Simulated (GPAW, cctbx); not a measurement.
# How the k-point mesh changes the density of WB₂

WB₂ (space group P6/mmm, No. 191), with a = 3.039 Å and c = 3.316 Å. Three structure factors of the conventional cell, by PBE in GPAW, with meshes from 3 × 3 × 2 to 9 × 9 × 7 at a cutoff of 550 eV. The geometry is the one relaxed with PBE.

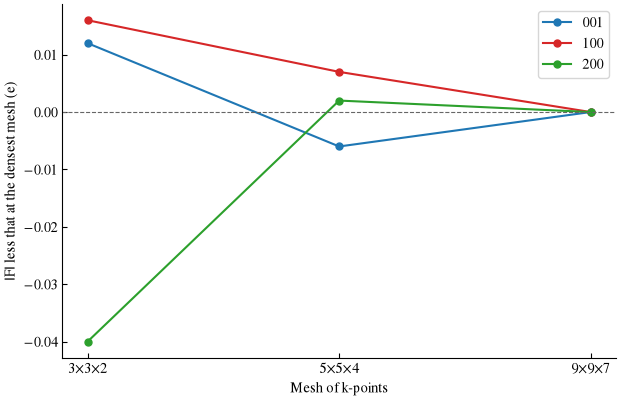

At 3 × 3 × 2 the worst of the three is off by 0.040 e from the last run. From 5 × 5 × 4 on, all three stay within 0.01 e of it. Bonding changes these structure factors by 0.40, 0.28 and 0.14 e.

Values given without a source come from calculations.

Wall times of the underlying runs (B2W), all on 1 thread of Intel Xeon at 2.80GHz (Skylake/Cascade Lake), shared host:

| program | run | level | atoms | k-mesh | cutoff | runs | wall time |
| --- | --- | --- | --- | --- | --- | --- | --- |
| GPAW | SCF and density | PBE | 3 | 9×9×7 | 550 eV | 1 | 27 s |
| cctbx | structure factors | – | – | – | – | 3 | 0.43 to 0.6 s each |
| GPAW | SCF and density | PBE | 3 | 3×3×2 | 550 eV | 1 | 13 s |
| GPAW | SCF and density | PBE | 3 | 5×5×4 | 550 eV | 1 | 18 s |

Each time is that of one step. Some steps read the files of earlier runs, which need not all be listed here.
